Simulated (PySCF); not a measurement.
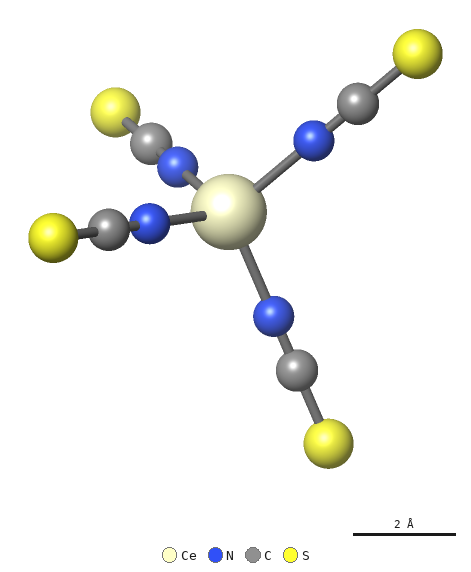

Starting structure of CeC4N4S4. A ball-and-stick model, seen at a tilt.

Level of theory: RKS TPSS, Ce lcecp-2-SVP with ECP46, N def2-SVP, C def2-SVP, S def2-SVP; non-relativistic Hamiltonian with scalar-relativistic core potentials; density fitting in PySCF 2.14.0.

Input
```
mol = gto.M(atom='''
Ce    -0.00000     0.00000    -0.00000
N      1.32490     1.32490     1.32490
C      2.01190     2.01190     2.01190
S      2.94150     2.94150     2.94150
N     -1.32490    -1.32490     1.32490
C     -2.01190    -2.01190     2.01190
S     -2.94150    -2.94150     2.94150
N      1.32490    -1.32490    -1.32490
C      2.01190    -2.01190    -2.01190
S      2.94150    -2.94150    -2.94150
N     -1.32490     1.32490    -1.32490
C     -2.01190     2.01190    -2.01190
S     -2.94150     2.94150    -2.94150''',
    basis={'Ce': 'lcecp-2-SVP', 'N': 'def2-SVP', 'C': 'def2-SVP', 'S': 'def2-SVP'},
    ecp={'Ce': 'lcecp-2-SVP'},
    charge=0, spin=0)
mf = dft.RKS(mol, xc='TPSS')
mf.grids.atom_grid = (50, 194)  # f atoms: at least (60, 302), unpruned
mf = mf.density_fit()  # Ce AutoAux, N def2-universal-JKFIT, C def2-universal-JKFIT, S def2-universal-JKFIT
mf.conv_tol = 1e-08; mf.max_cycle = 55
mf.kernel(dm0)
# quasi-Newton relaxation in Cartesian coordinates to a largest gradient under 0.00045 Eh/bohr, steps kept in the point group
```

Launched with:
```bash
OMP_NUM_THREADS=4 python run.py
```

Question: What does the optimiser find from here?

Answer: The largest moves after the best rigid fit, 0.084 Å, are those of 8 atoms (N2, S4, N5, S7 and others). By element the largest moves are N 0.084 Å, S 0.083 Å, C 0.055 Å. Ce stays in place. Near-neighbour distances that change, for instance: Ce1–N11 2.295 → 2.211 Å, N11–C12 1.190 → 1.219 Å, C12–S13 1.610 → 1.582 Å. The energy falls by 41.5 kJ/mol in 5 geometry steps. Largest force component: 2.2 eV/Å at the start, 0.0012 eV/Å at the end. The run took 57 s on 4 threads of AMD EPYC 9R45 96-Core Processor (Zen 5) (shared host), peak memory 2.6 GiB.

History of the run:

```json
{"step": "0", "E − E(0), kJ/mol": "0.00", "largest force component, eV/Å": "2.1596"}
{"step": "1", "E − E(0), kJ/mol": "-28.18", "largest force component, eV/Å": "1.0418"}
{"step": "2", "E − E(0), kJ/mol": "-39.21", "largest force component, eV/Å": "0.3017"}
{"step": "3", "E − E(0), kJ/mol": "-41.47", "largest force component, eV/Å": "0.0508"}
{"step": "4", "E − E(0), kJ/mol": "-41.48", "largest force component, eV/Å": "0.0063"}
{"step": "5", "E − E(0), kJ/mol": "-41.48", "largest force component, eV/Å": "0.0012"}
```

The structure at the end:

```xyz
13

Ce    0.0000    0.0000    0.0000
N     1.2763    1.2763    1.2763
C     1.9801    1.9801    1.9800
S     2.8933    2.8933    2.8933
N    -1.2763   -1.2763    1.2763
C    -1.9801   -1.9801    1.9800
S    -2.8933   -2.8933    2.8933
N     1.2763   -1.2763   -1.2763
C     1.9801   -1.9801   -1.9800
S     2.8933   -2.8933   -2.8933
N    -1.2763    1.2763   -1.2763
C    -1.9801    1.9801   -1.9800
S    -2.8933    2.8933   -2.8933
```

The end point in the same view:

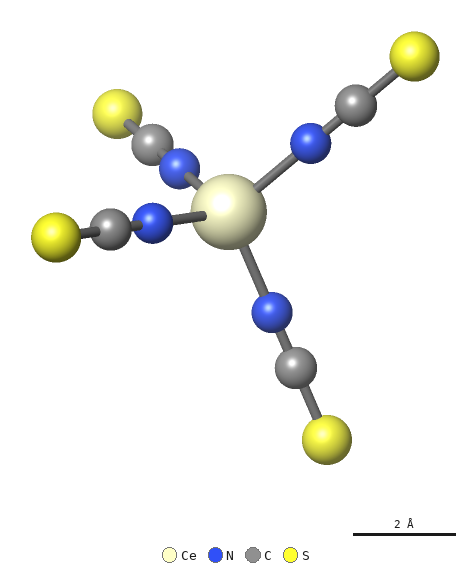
